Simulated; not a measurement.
## Dielectric-response calculation of YTlO$_{2}$

YTlO$_{2}$ (R-3m, 4 atoms in the cell), computed with DFT, r2SCAN, plane waves, PAW, no spin polarisation.

The structure was built on a prototype by a generator; it need not be a known phase. The geometry comes from this level: r2SCAN. Figures and captions count atoms from 1; the log counts them from 0 in places.

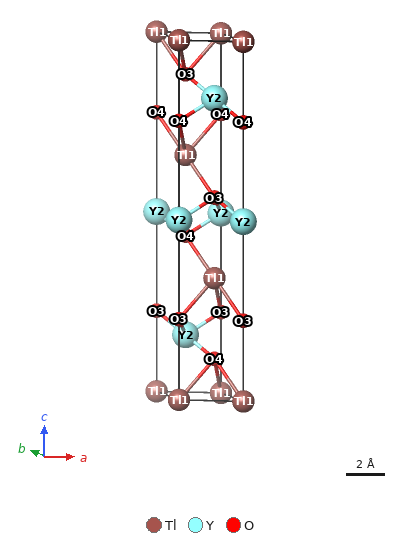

**Figure 1.** The structure as given in the input (ball-and-stick view of the cell 3 times as large as that of the calculation, set on its symmetry axes, seen slightly off an axis; atoms are numbered from 1 in the order of the input). An atom can appear more than once, as a periodic image.

**The input**
```yaml
crystal:
  lattice:
    - [1.7392394628, 1.004150372, 6.443288459]
    - [-1.7392394628, 1.004150372, 6.443288459]
    - [0.0, -2.0083007441, 6.443288459]
  atoms:
    - { symbol: Tl, position: [1.0, 0.0, 0.0] }
    - { symbol: "Y", position: [0.5, 0.5, 0.5] }
    - { symbol: O, position: [0.2243030572, 0.2243030572, 0.2243030572] }
    - { symbol: O, position: [0.7756969428, 0.7756969428, 0.7756969428] }
kpoints:
  mp_grid: { grid: [8, 8, 8] }
hamiltonian:
  xc: r2scan
scf:
  occupations: { method: fixed }
dielectric: {}
```

Machine: 2 threads of Arm Neoverse V2, 24 GiB of memory available, shared host.

Launch command:
```bash
dft run input.yaml --threads 2 --pin off --max-ram 2211MiB --backend cpu --events-out ev --progress --plain --runs-dir out
```

**Output**
```
Engine: dft, aarch64-unknown-linux-gnu
Pseudopotentials: kind: paw
Pseudopotential: Tl, paw, valence charge 13, recommended cutoff 500 eV (meta_gga), Tl.paw
Pseudopotential: Y, paw, valence charge 11, recommended cutoff 500 eV (meta_gga), Y.paw
Pseudopotential: O, paw, valence charge 6, recommended cutoff 500 eV (meta_gga), O.paw
Functional definition: r2SCAN
  parameter k0 = 0.174
  parameter k1 = 0.065
  parameter a1 = 4.9479
  exchange = r2scan_x(k0 = k0, k1 = k1, a1 = a1)
  correlation = r2scan_c
Crystal: 4 atoms, lattice volume = 67.518 Å³
Basis set: ecut = 500 eV, 1709 PW (Γ), exchange–correlation on 200×200×200 points (64 copies of the dense FFT grid, shifted against one another)
Bands: 22, of which v1, the nominal top of the filled ones, is band 18 counted from 1 (17 counted from 0)
Symmetry: 12 space group operations
k-points: 150 of 512 (irreducible under 2 space group operations, time reversal used)
Non-local potential: Tl, projectors of the file, l = 0: 2, l = 1: 2, l = 2: 2, l = 3: 1
Non-local potential: Y, projectors of the file, l = 0: 3, l = 1: 2, l = 2: 2, l = 3: 1
Non-local potential: O, projectors of the file, l = 0: 2, l = 1: 2, l = 2: 1
PAW form: soft (Blöchl's): semilocal exchange-correlation on the pseudo side does not see the compensation charge
PAW frozen core: Tl, regenerated for the run's functional (the file was generated under x = pbe(κ = 0.804, μ = 0.2195149727645171), c = pbe(β = 0.06672455060314922))
PAW frozen core: Y, regenerated for the run's functional (the file was generated under x = pbe(κ = 0.804, μ = 0.2195149727645171), c = pbe(β = 0.06672455060314922))
PAW frozen core: O, regenerated for the run's functional (the file was generated under x = pbe(κ = 0.804, μ = 0.2195149727645171), c = pbe(β = 0.06672455060314922))
PAW one-centre angular grid: Tl, 590 points (default); XC on 160 Gauss nodes
PAW one-centre angular grid: Y, 590 points (default); XC on 160 Gauss nodes
PAW one-centre angular grid: O, 302 points (default); XC on 160 Gauss nodes
Initial density: superposition of atomic densities (neutral atoms: chi_scale 0, normalization atom), corrected by the library's trained network
Initial wavefunctions: pseudopotential atomic-orbital guess
Functional: x = r2scan, c = r2scan; τ floored in thin density (d = 2e-4 eV/Å³)
SCF iter   1: F=—  HF=-16460.503570 eV  |F-HF|=—  |Δ(HF+E_count)|=         —  Δρ=1.07e-2  dr2=9.69e-2  dr2_τ=1.21e-1  ethr=1.77e-3  ⟨swp⟩=4.6  Hψ=12295  notcnv=0  defer=240
preconditioner: auto → none  [insulator: Δε(μ)=1.995 eV  Ē_g=15.102 eV  n_scr=16 (ndim 8)  ℏωp=26.4 eV  f_vac=0.000  ε∞_Penn≈4.0]
SCF iter   2: F=—  HF=-16460.569891 eV  |F-HF|=—  |Δ(HF+E_count)|=   6.63e-2  Δρ=9.24e-3  dr2=3.70e-2  dr2_τ=8.06e-3  ethr=2.69e-4  ⟨swp⟩=2.0  Hψ=6919  notcnv=0  defer=282
SCF iter   3: F=—  HF=-16460.562775 eV  |F-HF|=—  |Δ(HF+E_count)|=   7.12e-3  Δρ=2.49e-3  dr2=4.11e-3  dr2_τ=3.75e-4  ethr=1.03e-4  ⟨swp⟩=2.0  Hψ=5697  notcnv=0  defer=295
SCF iter   4: F=—  HF=-16460.562047 eV  |F-HF|=—  |Δ(HF+E_count)|=   7.28e-4  Δρ=9.78e-4  dr2=2.09e-4  dr2_τ=5.31e-5  ethr=1.14e-5  ⟨swp⟩=2.0  Hψ=4634  notcnv=0  defer=295
SCF iter   5: F=—  HF=-16460.562054 eV  |F-HF|=—  |Δ(HF+E_count)|=   6.36e-6  Δρ=2.11e-4  dr2=9.13e-6  dr2_τ=1.72e-6  ethr=5.81e-7  ⟨swp⟩=2.6  Hψ=5985  notcnv=0  defer=76
SCF iter   6: F=—  HF=-16460.562052 eV  |F-HF|=—  |Δ(HF+E_count)|=   1.65e-6  Δρ=4.28e-5  dr2=1.14e-6  dr2_τ=1.06e-7  ethr=2.54e-8  ⟨swp⟩=2.0  Hψ=4505  notcnv=0  defer=1
SCF iter   7: F=—  HF=-16460.562126 eV  |F-HF|=—  |Δ(HF+E_count)|=   7.40e-5  Δρ=1.58e-5  dr2=1.23e-7  dr2_τ=1.01e-8  ethr=3.16e-9  ⟨swp⟩=2.0  Hψ=4304  notcnv=0
SCF iter   8: F=—  HF=-16460.562126 eV  |F-HF|=—  |Δ(HF+E_count)|=   2.91e-8  Δρ=4.78e-6  dr2=1.62e-8  dr2_τ=1.16e-9  ethr=3.42e-10  ⟨swp⟩=2.0  Hψ=5762  notcnv=0
SCF iter   9: F=—  HF=-16460.562126 eV  |F-HF|=—  |Δ(HF+E_count)|=   2.75e-9  Δρ=9.13e-7  dr2=5.64e-10  dr2_τ=1.69e-11  ethr=4.49e-11  ⟨swp⟩=2.0  Hψ=4111  notcnv=0
SCF iter  10: F=-16460.562126 eV  HF=-16460.562126 eV  |F-HF|=7.28e-12  |Δ(HF+E_count)|=  1.06e-10  Δρ=5.91e-8  dr2=2.30e-12  dr2_τ=9.17e-14  ethr=1.00e-12  ⟨swp⟩=4.2  Hψ=10033  notcnv=0
SCF 1 converged in 10 iterations: F = -16460.562126 eV  dr2 = 2.30e-12
  greatest PAW one-centre occupation: 0.996 electrons in one spin orbital (limit 2), on the Y atom at site 1 (counted from 0), in its partial waves of l = 0
NSCF: frozen V_eff on 5 k-points
DFPT response loops at Γ: preconditioner auto → Resta (q_TF=auto, 2.457 Å⁻¹)  ε∞=5.8 (no band partly filled); β = 1.00, the filter's whole step (`scf.mixing.beta` (0.50) is not read by the response loops at its default; to damp them type it under 1.00, their step now; it binds the ground state too); Broyden in place of MSR1
── the response to a field inside a basis, on 8×8×8 k-points: an SCF that follows is theirs, and a resumed run solves both again ──
Bands: 19, of which v1, the nominal top of the filled ones, is band 18 counted from 1 (17 counted from 0)
k-points: 60 of 512
Initial density: handed on by an earlier stage of this run
Initial wavefunctions: pseudopotential atomic-orbital guess (no wavefunctions were taken with the density)
Eigensolver: Dense (60 Hₖ)
SCF iter   1: F=—  HF=-16460.551301 eV  |F-HF|=—  |Δ(HF+E_count)|=         —  Δρ=1.94e-4  dr2=4.06e-6  dr2_τ=9.31e-6  ethr=1.00e-1
preconditioner: auto → none  [insulator: Δε(μ)=1.842 eV  Ē_g=13.082 eV  n_scr=16 (ndim 8)  ℏωp=26.4 eV  f_vac=0.000  ε∞_Penn≈5.1]
SCF iter   2: F=—  HF=-16460.551311 eV  |F-HF|=—  |Δ(HF+E_count)|=   1.06e-5  Δρ=9.77e-5  dr2=1.32e-6  dr2_τ=1.24e-6  ethr=1.13e-8
SCF iter   3: F=—  HF=-16460.551313 eV  |F-HF|=—  |Δ(HF+E_count)|=   1.55e-6  Δρ=5.25e-5  dr2=9.04e-7  dr2_τ=3.06e-7  ethr=3.67e-9
SCF iter   4: F=-16460.551313 eV  HF=-16460.551313 eV  |F-HF|=1.61e-8  |Δ(HF+E_count)|=   3.49e-7  Δρ=7.43e-6  dr2=1.34e-8  dr2_τ=7.69e-9  ethr=2.51e-9
SCF 1 converged in 4 iterations: F = -16460.551313 eV  dr2 = 1.34e-8
DFPT response loops at Γ: preconditioner auto → Resta (q_TF=auto, 2.457 Å⁻¹)  ε∞=5.7 (no band partly filled); β = 1.00, the filter's whole step (`scf.mixing.beta` (0.50) is not read by the response loops at its default; to damp them type it under 1.00, their step now; it binds the ground state too); Broyden in place of MSR1
SCF converged after 10 iterations
Free energy (F): -16460.562126 eV
Harris-Foulkes:  -16460.562126 eV  (|F-HF|=7.28e-12)
Internal energy: -16460.562126 eV  (E = F + TS)
E sigma→0 (E₀):  -16460.562126 eV
Fermi energy:    8.896282 eV
--- Per-component energies (eV) ---
  E_band       = -94.042032
  E_kinetic    = 992.303823
  E_local      = -2027.115858  (includes V_loc(G=0)·N_el)
  E_nonlocal   = 462.052869
  E_hartree    = 717.490341
  E_xc         = -537.434123
  E_vxc        = -595.470305  (∫ρ·V_xc dr)
  E_paw        = -13350.631367  (= ΣΔE_a)
  E_vpaw       = -398.859119  (= ΣTr[D̂ρ^β])
  E_aug_tail   = 0.001992  (compensation charges beyond the density's cutoff)
  E_vtau       = 38.063834  (kinetic-family band-sum trace: ∫τ·v_τ [+ j·A + Jᵃ·Aᵃ] dr)
  E_ewald      = -2718.051730
  E_core_change = 0.821926  (= ΣΔE_core)
  E_smearing   = -0.000000  (= −TS)
  E_closure    = -0.000000  (closes the sum)
  Σ components = -16460.562126   (vs F -16460.562126, Δ=0.00e0)
--- Band table (eV; the first three rows and the last of 150) ---
  k-point 0: bands = ["-32.5991", "-12.6007", "-11.6522", "-11.6522", "-8.5673", "-7.2897", "-1.9134", "-1.9003", "-1.9003", "-1.5164", "-1.5164", "2.0248", "6.2126", "6.2126", "6.9654", "7.0536", "7.9839", "7.9839", "13.5701", "15.0196", "15.0196", "15.3392"]
  k-point 1: bands = ["-32.5866", "-12.5356", "-11.9132", "-11.6785", "-8.2994", "-7.4156", "-1.9306", "-1.8422", "-1.8396", "-1.5481", "-1.5255", "2.2564", "5.9540", "6.3071", "6.8207", "7.3939", "7.8913", "8.1235", "13.4917", "14.7644", "15.2539", "15.4401"]
  k-point 2: bands = ["-32.5560", "-12.4906", "-12.2938", "-11.7412", "-7.9605", "-7.5394", "-1.9994", "-1.6942", "-1.6902", "-1.6225", "-1.5462", "2.9218", "5.9071", "6.3909", "6.4902", "7.7347", "7.8247", "8.1825", "13.6282", "14.0388", "14.9585", "15.7193"]
  k-point 149: bands = ["-32.5991", "-12.6069", "-11.6522", "-11.6522", "-8.5238", "-7.3326", "-1.9127", "-1.8995", "-1.8995", "-1.5156", "-1.5156", "2.2088", "5.5289", "6.1727", "6.1727", "8.0426", "8.0426", "8.8963", "12.0009", "14.9521", "14.9521", "15.9029"]
--- Dielectric response (ions clamped): 3 representative field directions + reference, inside a basis on a mesh of 512 k-points (Σ response iterations 15) ---
  ε∞ (high-frequency dielectric tensor):
        6.367767     0.000000     0.000000
        0.000000     6.367767     0.000000
        0.000000     0.000000     5.568505
  Born effective charges Z* (e; rows j = field, columns β = displacement):
    site 0:
         1.64972    0.00000    0.00000
        -0.00000    1.64972   -0.00000
        -0.00000   -0.00000    2.63019
    site 1:
         4.14724    0.00000    0.00000
        -0.00000    4.14724    0.00000
        -0.00000    0.00000    3.72124
    site 2:
        -2.89848   -0.00000   -0.00000
        -0.00000   -2.89848    0.00000
         0.00000    0.00000   -3.17572
    site 3:
        -2.89848   -0.00000   -0.00000
         0.00000   -2.89848    0.00000
        -0.00000    0.00000   -3.17572
  Z* charge neutrality: 4.096e-3 e pre-enforcement
  solved inside a basis spanned on kpoints, on 8×8×8 k-points, its susceptibility summed on 14×14×14: ε∞ is read to err by 2.1e-2, Z* by 1.6e-2 e (field_mesh: kpoints solves on kpoints); Z* is corrected for what the basis lacks
```

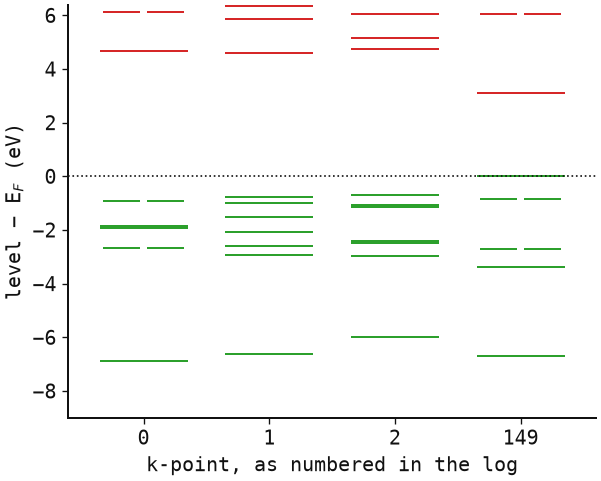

**Figure 2.** Kohn–Sham levels near the Fermi level (dotted) at the few k-points that the log prints; levels within 0.02 eV of each other stand side by side. Among these points the highest filled and lowest empty levels are 3.10 eV apart; the gap on the full mesh, 1.79 eV, has an edge at a point that isn't printed.

**Summary**

| quantity | value |
| --- | --- |
| outcome | converged |
| space group (tolerance 0.01 Å) | R-3m (166) |
| electrons treated | 36 |
| free energy | −16460.5621 eV |
| Fermi energy | 8.896 eV |
| gap on the k-point mesh | 1.79 eV |
| ε∞ (xx, yy, zz) | 6.37, 6.37, 5.57 |
| Born charges (mean of the diagonal) | Y2 (4.01 e); O3, O4 (−2.99 e); Tl1 (1.98 e) |
| wall time | 6.1 min (CPU time 12 min) |
| peak memory | 2.1 GiB |

**Remarks**

Spin–orbit coupling is left out, which matters for Tl.
